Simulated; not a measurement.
Geometry relaxation of AuBF4 (part 1 of 3)

The run: geometry relaxation of AuBF4 (P1, 6 atoms in the cell). Method and program: DFT, PBEsol, plane waves, PAW, no spin polarisation.

The structure was built on a prototype by a generator; it need not be a known phase.

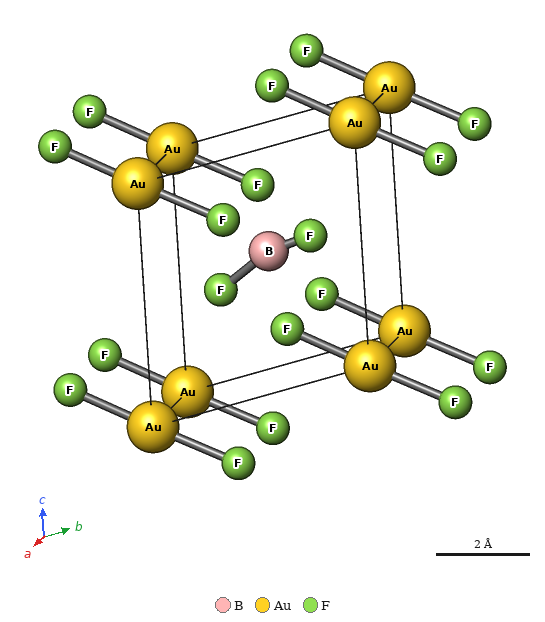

Fig. 1: The starting structure (ball-and-stick view of the cell of the calculation, set on other vectors, seen slightly off an axis). An atom can appear more than once, as a periodic image.

The input
```yaml
crystal:
  lattice:
    - [5.6369624707, -1.5191832337, -0.4674980392]
    - [5.6158924645, 1.4497674606, -0.5055459754]
    - [-2.9890439917, -0.0510232346, 5.6862630013]
  atoms:
    - { symbol: B, position: [0.5023189782, 0.4759997197, 0.4722982947] }
    - { symbol: Au, position: [-0.0217005534, 0.0245467925, 0.0021054359] }
    - { symbol: F, position: [0.6155620121, 0.661579142, 0.5621755521] }
    - { symbol: F, position: [0.0339840879, 0.0749216225, 0.7534853954] }
    - { symbol: F, position: [0.4040273216, 0.39173675, 0.4669940256] }
    - { symbol: F, position: [0.9606114505, 0.9141370027, 0.2475248814] }
kpoints:
  mp_grid: { grid: [6, 6, 4] }
hamiltonian:
  xc: pbesol
scf:
  occupations: { method: fermi_dirac, width: 0.05 }
relax:
  f_tol: 0.01
  cell: {}
  max_steps: 120
output:
  write_density: true
  write_potential: true
  elf: true
  volumetric_format: npy
```

Launch command:
```bash
dft run input.yaml --threads 2 --pin off --max-ram 2211MiB --backend cpu --events-out ev --progress --plain --runs-dir out
```

Output
```
basis.fft_grid_basis auto: the FFT boxes are laid along the combinations [[1, -1, 0], [0, 1, 0], [0, 1, 1]] of the cell's own vectors, 2.969, 5.822 and 5.975 Å long. The dense box has 20×40×40 points. Along the cell's own vectors, as sized, it would have 40×40×45, 2.25 times as many. basis.fft_grid_basis: typed keeps the cell's own vectors: state it where this run's energies or levels are differenced outside the engine with another run's, or held beside a run that keeps those vectors. Those combinations have planes normal to reciprocal vector 3, as the cell's own vectors have. Each planar average written beside output.write_density, output.write_potential has a row for each plane of the box: 40. The volumetric files lie along those combinations, not along the cell's own vectors: a cube or XSF file states them, and fields.json those of NumPy files.
Engine: dft, aarch64-unknown-linux-gnu
Pseudopotentials: kind: paw
Pseudopotential: B, paw, valence charge 3, recommended cutoff 420 eV (normal), B.paw
Pseudopotential: Au, paw, valence charge 19, recommended cutoff 420 eV (normal), Au.paw
Pseudopotential: F, paw, valence charge 7, recommended cutoff 420 eV (normal), F.paw
Functional definition: PBEsol
  exchange = pbesol_x
  correlation = pbesol_c
Crystal: 6 atoms, lattice volume = 90.650 Å³
Basis set: ecut = 420 eV, 1757 PW (Γ), FFT grids on a1−a2, a2, a2+a3, exchange–correlation on 40×80×80 points (8 copies of the dense FFT grid, shifted against one another)
Bands: 31, of which v1, the nominal top of the filled ones, is band 25 counted from 1 (24 counted from 0)
Symmetry: 1 space group operations
Space group: P1 (ITA 1), of the structure as read, at distance tolerance 4.5e-5 Å
k-points: 76 of 144 (time reversal used)
Non-local potential: B, projectors of the file, l = 0: 2, l = 1: 2, l = 2: 1
Non-local potential: Au, projectors of the file, l = 0: 3, l = 1: 2, l = 2: 2, l = 3: 1
Non-local potential: F, projectors of the file, l = 0: 2, l = 1: 2, l = 2: 1
PAW form: soft (Blöchl's): semilocal exchange-correlation on the pseudo side does not see the compensation charge
PAW frozen core: B, regenerated for the run's functional, and the local potential with it (the file was generated under x = pbe(κ = 0.804, μ = 0.2195149727645171), c = pbe(β = 0.06672455060314922))
PAW frozen core: Au, regenerated for the run's functional, and the local potential with it (the file was generated under x = pbe(κ = 0.804, μ = 0.2195149727645171), c = pbe(β = 0.06672455060314922))
PAW frozen core: F, regenerated for the run's functional, and the local potential with it (the file was generated under x = pbe(κ = 0.804, μ = 0.2195149727645171), c = pbe(β = 0.06672455060314922))
PAW one-centre angular grid: B, 110 points (default); XC on 64 Gauss nodes
PAW one-centre angular grid: Au, 590 points (default); XC on 64 Gauss nodes
PAW one-centre angular grid: F, 110 points (default); XC on 64 Gauss nodes
Initial density: superposition of atomic densities (neutral atoms: chi_scale 0, normalization atom), corrected by the library's trained network
Initial wavefunctions: pseudopotential atomic-orbital guess
Functional: x = pbesol(κ = 0.804, μ = 0.12345679012345678), c = pbesol(β = 0.046)
SCF iter   1: F=—  HF=-16356.313163 eV  |F-HF|=—  |Δ(HF+E_count)|=         —  Δρ=1.74e-2  dr2=2.20e-1  ethr=1.77e-3  ⟨swp⟩=6.2  Hψ=10493  notcnv=0  defer=1
preconditioner: auto → Resta (q_TF=auto, 2.471 Å⁻¹)  ε∞=4.0  [insulator: Δε(μ)=1.506 eV  Ē_g=14.300 eV  σ=0.050 eV  W_gap=1.00  n_scr=24 (ndim 8)  ℏωp=24.7 eV  f_vac=0.276  D(μ)=0.00/eV (n_scr^D=0)  ε∞_Penn≈4.0]
SCF iter   2: F=—  HF=-16356.253337 eV  |F-HF|=—  |Δ(HF+E_count)|=   5.98e-2  Δρ=5.96e-3  dr2=2.23e-2  ethr=4.40e-4  ⟨swp⟩=2.6  Hψ=4305  notcnv=0  defer=116
SCF iter   3: F=—  HF=-16356.247763 eV  |F-HF|=—  |Δ(HF+E_count)|=   5.57e-3  Δρ=2.81e-3  dr2=7.50e-3  ethr=4.45e-5  ⟨swp⟩=2.0  Hψ=3405  notcnv=0  defer=116
SCF iter   4: F=—  HF=-16356.245494 eV  |F-HF|=—  |Δ(HF+E_count)|=   2.27e-3  Δρ=9.31e-4  dr2=8.57e-4  ethr=1.50e-5  ⟨swp⟩=2.6  Hψ=3912  notcnv=0  defer=116
SCF iter   5: F=—  HF=-16356.245347 eV  |F-HF|=—  |Δ(HF+E_count)|=   1.47e-4  Δρ=4.39e-4  dr2=1.53e-4  ethr=1.71e-6  ⟨swp⟩=2.0  Hψ=3516  notcnv=0  defer=116
SCF iter   6: F=—  HF=-16356.245373 eV  |F-HF|=—  |Δ(HF+E_count)|=   2.59e-5  Δρ=1.84e-4  dr2=2.31e-5  ethr=3.07e-7  ⟨swp⟩=2.0  Hψ=3460  notcnv=0  defer=116
SCF iter   7: F=—  HF=-16356.245380 eV  |F-HF|=—  |Δ(HF+E_count)|=   7.21e-6  Δρ=6.02e-5  dr2=2.59e-6  ethr=4.62e-8  ⟨swp⟩=2.0  Hψ=3663  notcnv=0  defer=116
SCF iter   8: F=—  HF=-16356.245383 eV  |F-HF|=—  |Δ(HF+E_count)|=   2.60e-6  Δρ=1.82e-5  dr2=3.12e-7  ethr=5.17e-9  ⟨swp⟩=2.0  Hψ=3811  notcnv=0  defer=116
SCF iter   9: F=—  HF=-16356.245383 eV  |F-HF|=—  |Δ(HF+E_count)|=   4.63e-7  Δρ=1.66e-5  dr2=1.63e-7  ethr=2.00e-10  ⟨swp⟩=10.0  Hψ=15650  notcnv=0
SCF iter  10: F=-16356.245383 eV  HF=-16356.245383 eV  |F-HF|=9.75e-9  |Δ(HF+E_count)|=   1.01e-8  Δρ=3.42e-6  dr2=1.29e-8  ethr=2.00e-10  ⟨swp⟩=9.5  Hψ=14924  notcnv=0
SCF 1 converged in 10 iterations: F = -16356.245383 eV  dr2 = 1.29e-8
  greatest PAW one-centre occupation: 1.001 electrons in one spin orbital (limit 2), on the Au atom at site 1 (counted from 0), in its partial waves of l = 0
relax step   1: F+E_penalty+E_count = -16356.24538332 eV  Δ(F+E_penalty+E_count) = +0.000e0 eV  max|allowed force component| = 3.676e1 eV/Å  Δτ_max = 0.0000 Å  P = +18.412 GPa  Ω = 90.650 Å³  (10 SCF iters, dr2 threshold 1.00e-7 eV, accepted)
Crystal: 6 atoms, lattice volume = 91.762 Å³
Basis set: ecut = 420 eV, 1765 PW (Γ), FFT grids on a1−a2, a2, a2+a3, exchange–correlation on 40×80×80 points (8 copies of the dense FFT grid, shifted against one another)
Initial density: handed on by an earlier stage of this run
Initial wavefunctions: those handed on with the density
iter 1 solved again at ethr=8.19e-4 eV; its pass at ethr=3.10e-3 eV (dr2=4.10e-1 eV) is discarded
SCF iter   1: F=—  HF=-16360.036452 eV  |F-HF|=—  |Δ(HF+E_count)|=         —  Δρ=3.31e-2  dr2=4.09e-1  ethr=8.19e-4  ⟨swp⟩=1.1  Hψ=12410  notcnv=0
preconditioner: auto → Resta (q_TF=auto, 2.466 Å⁻¹)  ε∞=3.9  [insulator: Δε(μ)=1.215 eV  Ē_g=14.852 eV  σ=0.050 eV  W_gap=1.00  n_scr=24 (ndim 8)  ℏωp=25.1 eV  f_vac=0.270  D(μ)=0.00/eV (n_scr^D=0)  ε∞_Penn≈3.9]
SCF iter   2: F=—  HF=-16359.924307 eV  |F-HF|=—  |Δ(HF+E_count)|=   1.12e-1  Δρ=1.58e-2  dr2=1.06e-1  ethr=8.18e-4  ⟨swp⟩=2.3  Hψ=4428  notcnv=0
SCF iter   3: F=—  HF=-16359.889670 eV  |F-HF|=—  |Δ(HF+E_count)|=   3.46e-2  Δρ=3.23e-3  dr2=6.81e-3  ethr=2.13e-4  ⟨swp⟩=2.9  Hψ=4522  notcnv=0
SCF iter   4: F=—  HF=-16359.888345 eV  |F-HF|=—  |Δ(HF+E_count)|=   1.32e-3  Δρ=9.99e-4  dr2=1.74e-3  ethr=1.36e-5  ⟨swp⟩=2.0  Hψ=4802  notcnv=0  defer=40
SCF iter   5: F=—  HF=-16359.888239 eV  |F-HF|=—  |Δ(HF+E_count)|=   1.05e-4  Δρ=5.29e-4  dr2=3.17e-4  ethr=3.48e-6  ⟨swp⟩=2.3  Hψ=3288  notcnv=0  defer=40
SCF iter   6: F=—  HF=-16359.888255 eV  |F-HF|=—  |Δ(HF+E_count)|=   1.55e-5  Δρ=2.93e-4  dr2=6.34e-5  ethr=6.34e-7  ⟨swp⟩=2.0  Hψ=3635  notcnv=0  defer=40
SCF iter   7: F=—  HF=-16359.888259 eV  |F-HF|=—  |Δ(HF+E_count)|=   3.71e-6  Δρ=6.06e-5  dr2=3.33e-6  ethr=1.27e-7  ⟨swp⟩=2.0  Hψ=3650  notcnv=0  defer=40
SCF iter   8: F=—  HF=-16359.888262 eV  |F-HF|=—  |Δ(HF+E_count)|=   3.79e-6  Δρ=3.34e-5  dr2=9.78e-7  ethr=1.20e-9  ⟨swp⟩=11.1  Hψ=17174  notcnv=0
SCF iter   9: F=-16359.888264 eV  HF=-16359.888263 eV  |F-HF|=1.17e-7  |Δ(HF+E_count)|=   1.16e-6  Δρ=8.62e-6  dr2=8.69e-8  ethr=1.20e-9  ⟨swp⟩=10.7  Hψ=16428  notcnv=0
SCF 2 converged in 9 iterations: F = -16359.888264 eV  dr2 = 8.69e-8
relax step   2: F+E_penalty+E_count = -16359.88826358 eV  Δ(F+E_penalty+E_count) = -3.643e0 eV  max|allowed force component| = 6.383e0 eV/Å  Δτ_max = 0.1540 Å  P = -0.334 GPa  Ω = 91.762 Å³  energy of the carried Pulay correction = -4.106e-3 eV  (9 SCF iters, dr2 threshold 6.00e-7 eV, accepted)
[... from here on the SCF iterations and repeated set-up lines of each step are left out, up to the last step ...]
SCF 3 converged in 8 iterations: F = -16360.121167 eV  dr2 = 1.33e-7
relax step   3: F+E_penalty+E_count = -16360.12116696 eV  Δ(F+E_penalty+E_count) = -2.329e-1 eV  max|allowed force component| = 3.091e0 eV/Å  Δτ_max = 0.0841 Å  P = -1.277 GPa  Ω = 93.791 Å³  energy of the carried Pulay correction = -1.147e-2 eV  (8 SCF iters, dr2 threshold 6.00e-7 eV, accepted)
SCF 4 converged in 8 iterations: F = -16360.222674 eV  dr2 = 2.24e-7
relax step   4: F+E_penalty+E_count = -16360.22267388 eV  Δ(F+E_penalty+E_count) = -1.015e-1 eV  max|allowed force component| = 1.029e0 eV/Å  Δτ_max = 0.0589 Å  P = -0.089 GPa  Ω = 93.516 Å³  energy of the carried Pulay correction = -1.048e-2 eV  (8 SCF iters, dr2 threshold 6.00e-7 eV, accepted)
SCF 5 converged in 7 iterations: F = -16360.390789 eV  dr2 = 5.35e-7
relax step   5: F+E_penalty+E_count = -16360.39078887 eV  Δ(F+E_penalty+E_count) = -1.681e-1 eV  max|allowed force component| = 2.117e0 eV/Å  Δτ_max = 0.0860 Å  P = +0.673 GPa  Ω = 91.493 Å³  energy of the carried Pulay correction = -3.119e-3 eV  (7 SCF iters, dr2 threshold 6.00e-7 eV, accepted)
SCF 6 converged in 8 iterations: F = -16360.992995 eV  dr2 = 4.92e-7
relax step   6: F+E_penalty+E_count = -16360.99299546 eV  Δ(F+E_penalty+E_count) = -6.022e-1 eV  max|allowed force component| = 2.797e0 eV/Å  Δτ_max = 0.2000 Å  P = +0.116 GPa  Ω = 89.478 Å³  energy of the carried Pulay correction = +4.380e-3 eV  (8 SCF iters, dr2 threshold 6.00e-7 eV, accepted)
SCF 7 converged in 7 iterations: F = -16361.161759 eV  dr2 = 1.48e-7
relax step   7: F+E_penalty+E_count = -16361.16175946 eV  Δ(F+E_penalty+E_count) = -1.688e-1 eV  max|allowed force component| = 2.722e0 eV/Å  Δτ_max = 0.0586 Å  P = -0.019 GPa  Ω = 89.911 Å³  energy of the carried Pulay correction = +2.754e-3 eV  (7 SCF iters, dr2 threshold 6.00e-7 eV, accepted)
SCF 8 converged in 8 iterations: F = -16361.585709 eV  dr2 = 5.31e-7
relax step   8: F+E_penalty+E_count = -16361.58570861 eV  Δ(F+E_penalty+E_count) = -4.239e-1 eV  max|allowed force component| = 1.207e0 eV/Å  Δτ_max = 0.1484 Å  P = -0.054 GPa  Ω = 90.782 Å³  energy of the carried Pulay correction = -4.922e-4 eV  (8 SCF iters, dr2 threshold 6.00e-7 eV, accepted)
SCF 9 converged in 8 iterations: F = -16361.803830 eV  dr2 = 1.30e-7
relax step   9: F+E_penalty+E_count = -16361.80382990 eV  Δ(F+E_penalty+E_count) = -2.181e-1 eV  max|allowed force component| = 4.468e-1 eV/Å  Δτ_max = 0.0854 Å  P = -1.352 GPa  Ω = 89.241 Å³  energy of the carried Pulay correction = +5.274e-3 eV  (8 SCF iters, dr2 threshold 6.00e-7 eV, accepted)
SCF 10 converged in 8 iterations: F = -16361.858196 eV  dr2 = 5.32e-8
relax step  10: F+E_penalty+E_count = -16361.85819605 eV  Δ(F+E_penalty+E_count) = -5.437e-2 eV  max|allowed force component| = 9.629e-2 eV/Å  Δτ_max = 0.0702 Å  P = +0.154 GPa  Ω = 84.811 Å³  energy of the carried Pulay correction = +2.241e-2 eV  (8 SCF iters, dr2 threshold 6.00e-7 eV, accepted)
SCF 11 converged in 6 iterations: F = -16361.864735 eV  dr2 = 5.79e-7
relax step  11: F+E_penalty+E_count = -16361.86473516 eV  Δ(F+E_penalty+E_count) = -6.539e-3 eV  max|allowed force component| = 6.307e-2 eV/Å  Δτ_max = 0.0300 Å  P = +0.167 GPa  Ω = 83.611 Å³  energy of the carried Pulay correction = +2.721e-2 eV  (6 SCF iters, dr2 threshold 6.00e-7 eV, accepted)
SCF 12 converged in 6 iterations: F = -16361.863042 eV  dr2 = 1.26e-7
relax step  12: F+E_penalty+E_count = -16361.86304210 eV  Δ(F+E_penalty+E_count) = +1.693e-3 eV  max|allowed force component| = 3.925e-2 eV/Å  Δτ_max = 0.0174 Å  P = +0.073 GPa  Ω = 84.284 Å³  energy of the carried Pulay correction = +2.451e-2 eV  (6 SCF iters, dr2 threshold 6.00e-7 eV, accepted)
SCF 13 converged in 6 iterations: F = -16361.862312 eV  dr2 = 1.57e-8
relax step  13: F+E_penalty+E_count = -16361.86231164 eV  Δ(F+E_penalty+E_count) = +7.305e-4 eV  max|allowed force component| = 1.045e-2 eV/Å  Δτ_max = 0.0053 Å  P = -0.042 GPa  Ω = 84.523 Å³  energy of the carried Pulay correction = +2.356e-2 eV  (6 SCF iters, dr2 threshold 9.63e-8 eV, accepted)
SCF 14 converged in 5 iterations: F = -16361.861652 eV  dr2 = 2.85e-8
relax step  14: F+E_penalty+E_count = -16361.86165194 eV  Δ(F+E_penalty+E_count) = +6.597e-4 eV  max|allowed force component| = 4.704e-3 eV/Å  Δτ_max = 0.0045 Å  P = +0.008 GPa  Ω = 84.697 Å³  energy of the carried Pulay correction = +2.286e-2 eV  (5 SCF iters, dr2 threshold 2.85e-8 eV, accepted)
SCF 15 converged in 9 iterations: F = -16361.947267 eV  dr2 = 7.75e-12
relax step  15: F+E_penalty+E_count = -16361.94726667 eV  Δ(F+E_penalty+E_count) = -8.561e-2 eV  max|allowed force component| = 8.057e-3 eV/Å  Δτ_max = 0.0000 Å  P = +1.215 GPa  Ω = 84.697 Å³  stress off target by 3.84e0 GPa  SCF on the basis re-selected at this cell (its energy is not comparable with the rows above)  (9 SCF iters)
SCF 16 converged in 7 iterations: F = -16362.012471 eV  dr2 = 2.19e-7
relax step  16: F+E_penalty+E_count = -16362.01247115 eV  Δ(F+E_penalty+E_count) = -6.520e-2 eV  max|allowed force component| = 1.323e-1 eV/Å  Δτ_max = 0.0521 Å  P = +0.876 GPa  Ω = 84.277 Å³  energy of the carried Pulay correction = +9.624e-4 eV  (7 SCF iters, dr2 threshold 6.00e-7 eV, accepted)
SCF 17 converged in 7 iterations: F = -16362.016375 eV  dr2 = 2.71e-7
relax step  17: F+E_penalty+E_count = -16362.01637544 eV  Δ(F+E_penalty+E_count) = -3.904e-3 eV  max|allowed force component| = 1.103e-1 eV/Å  Δτ_max = 0.0398 Å  P = -0.604 GPa  Ω = 88.824 Å³  energy of the carried Pulay correction = -1.753e-2 eV  (7 SCF iters, dr2 threshold 6.00e-7 eV, accepted)
SCF 18 converged in 6 iterations: F = -16362.027146 eV  dr2 = 4.45e-7
relax step  18: F+E_penalty+E_count = -16362.02714600 eV  Δ(F+E_penalty+E_count) = -1.077e-2 eV  max|allowed force component| = 3.414e-2 eV/Å  Δτ_max = 0.0195 Å  P = +0.083 GPa  Ω = 86.961 Å³  energy of the carried Pulay correction = -1.039e-2 eV  (6 SCF iters, dr2 threshold 6.00e-7 eV, accepted)
SCF 19 converged in 6 iterations: F = -16362.026167 eV  dr2 = 2.65e-8
relax step  19: F+E_penalty+E_count = -16362.02616673 eV  Δ(F+E_penalty+E_count) = +9.793e-4 eV  max|allowed force component| = 3.525e-2 eV/Å  Δτ_max = 0.0113 Å  P = +0.000 GPa  Ω = 87.299 Å³  energy of the carried Pulay correction = -1.171e-2 eV  (6 SCF iters, dr2 threshold 9.26e-8 eV, accepted)
SCF 20 converged in 5 iterations: F = -16362.025916 eV  dr2 = 5.31e-8
relax step  20: F+E_penalty+E_count = -16362.02591561 eV  Δ(F+E_penalty+E_count) = +2.511e-4 eV  max|allowed force component| = 5.640e-3 eV/Å  Δτ_max = 0.0024 Å  P = +0.021 GPa  Ω = 87.386 Å³  energy of the carried Pulay correction = -1.206e-2 eV  (5 SCF iters, dr2 threshold 7.77e-8 eV, accepted)
SCF 21 converged in 8 iterations: F = -16362.071991 eV  dr2 = 4.90e-11
relax step  21: F+E_penalty+E_count = -16362.07199109 eV  Δ(F+E_penalty+E_count) = -4.608e-2 eV  max|allowed force component| = 8.306e-3 eV/Å  Δτ_max = 0.0000 Å  P = +0.790 GPa  Ω = 87.386 Å³  stress off target by 2.05e0 GPa  SCF on the basis re-selected at this cell (its energy is not comparable with the rows above)  (8 SCF iters)
SCF 22 converged in 6 iterations: F = -16362.088040 eV  dr2 = 4.17e-7
relax step  22: F+E_penalty+E_count = -16362.08804038 eV  Δ(F+E_penalty+E_count) = -1.605e-2 eV  max|allowed force component| = 3.168e-2 eV/Å  Δτ_max = 0.0288 Å  P = +0.219 GPa  Ω = 89.526 Å³  energy of the carried Pulay correction = -9.443e-3 eV  (6 SCF iters, dr2 threshold 6.00e-7 eV, accepted)
SCF 23 converged in 7 iterations: F = -16362.080098 eV  dr2 = 6.22e-8
relax step  23: F+E_penalty+E_count = -16362.08009844 eV  Δ(F+E_penalty+E_count) = +7.942e-3 eV  max|allowed force component| = 8.287e-2 eV/Å  Δτ_max = 0.0267 Å  P = +0.274 GPa  Ω = 92.239 Å³  energy of the carried Pulay correction = -2.440e-2 eV  (7 SCF iters, dr2 threshold 6.00e-7 eV, accepted)
SCF 24 converged in 5 iterations: F = -16362.080462 eV  dr2 = 2.55e-7
relax step  24: F+E_penalty+E_count = -16362.08046246 eV  Δ(F+E_penalty+E_count) = -3.640e-4 eV  max|allowed force component| = 2.762e-2 eV/Å  Δτ_max = 0.0138 Å  P = -0.067 GPa  Ω = 92.427 Å³  energy of the carried Pulay correction = -2.540e-2 eV  (5 SCF iters, dr2 threshold 6.00e-7 eV, accepted)
SCF 25 converged in 6 iterations: F = -16362.079318 eV  dr2 = 2.33e-8
relax step  25: F+E_penalty+E_count = -16362.07931838 eV  Δ(F+E_penalty+E_count) = +1.144e-3 eV  max|allowed force component| = 1.049e-2 eV/Å  Δτ_max = 0.0071 Å  P = -0.005 GPa  Ω = 92.656 Å³  energy of the carried Pulay correction = -2.674e-2 eV  (6 SCF iters, dr2 threshold 4.77e-8 eV, accepted)
SCF 26 converged in 6 iterations: F = -16362.078773 eV  dr2 = 5.51e-9
relax step  26: F+E_penalty+E_count = -16362.07877346 eV  Δ(F+E_penalty+E_count) = +5.449e-4 eV  max|allowed force component| = 4.749e-3 eV/Å  Δτ_max = 0.0050 Å  P = -0.003 GPa  Ω = 92.749 Å³  energy of the carried Pulay correction = -2.731e-2 eV  (6 SCF iters, dr2 threshold 6.87e-9 eV, accepted)
SCF 27 converged in 8 iterations: F = -16362.118241 eV  dr2 = 5.51e-11
relax step  27: F+E_penalty+E_count = -16362.11824050 eV  Δ(F+E_penalty+E_count) = -3.947e-2 eV  max|allowed force component| = 7.928e-3 eV/Å  Δτ_max = 0.0000 Å  P = +0.277 GPa  Ω = 92.749 Å³  stress off target by 9.20e-1 GPa  SCF on the basis re-selected at this cell (its energy is not comparable with the rows above)  (8 SCF iters)
SCF 28 converged in 6 iterations: F = -16362.118619 eV  dr2 = 2.57e-7
relax step  28: F+E_penalty+E_count = -16362.11861874 eV  Δ(F+E_penalty+E_count) = -3.782e-4 eV  max|allowed force component| = 3.241e-2 eV/Å  Δτ_max = 0.0137 Å  P = +0.153 GPa  Ω = 94.805 Å³  energy of the carried Pulay correction = -8.296e-3 eV  (6 SCF iters, dr2 threshold 6.00e-7 eV, accepted)
SCF 29 converged in 7 iterations: F = -16362.113459 eV  dr2 = 2.28e-8
relax step  29: F+E_penalty+E_count = -16362.11345885 eV  Δ(F+E_penalty+E_count) = +5.160e-3 eV  max|allowed force component| = 2.773e-2 eV/Å  Δτ_max = 0.0330 Å  P = -0.042 GPa  Ω = 96.173 Å³  energy of the carried Pulay correction = -1.465e-2 eV  (7 SCF iters, dr2 threshold 3.26e-7 eV, accepted)
SCF 30 converged in 7 iterations: F = -16362.114349 eV  dr2 = 6.17e-9
relax step  30: F+E_penalty+E_count = -16362.11434937 eV  Δ(F+E_penalty+E_count) = -8.905e-4 eV  max|allowed force component| = 1.355e-1 eV/Å  Δτ_max = 0.0222 Å  P = +0.052 GPa  Ω = 95.962 Å³  energy of the carried Pulay correction = -1.364e-2 eV  (7 SCF iters, dr2 threshold 5.13e-8 eV, rejected (line search))
SCF 31 converged in 10 iterations: F = -16362.114648 eV  dr2 = 3.94e-12
relax step  31: F+E_penalty+E_count = -16362.11464798 eV  Δ(F+E_penalty+E_count) = -1.189e-3 eV  max|allowed force component| = 1.033e-2 eV/Å  Δτ_max = 0.0115 Å  P = -0.018 GPa  Ω = 96.014 Å³  energy of the carried Pulay correction = -1.387e-2 eV  (10 SCF iters, accepted)
SCF 32 converged in 7 iterations: F = -16362.115156 eV  dr2 = 5.97e-10
```

Timing: the PBEsol relaxation behind this (6 atoms in its input) took 8.5 min (wall time) on 2 threads of Arm Neoverse V2, with a peak memory of 0.47 GiB. The host was shared with other jobs. The program was a development build.
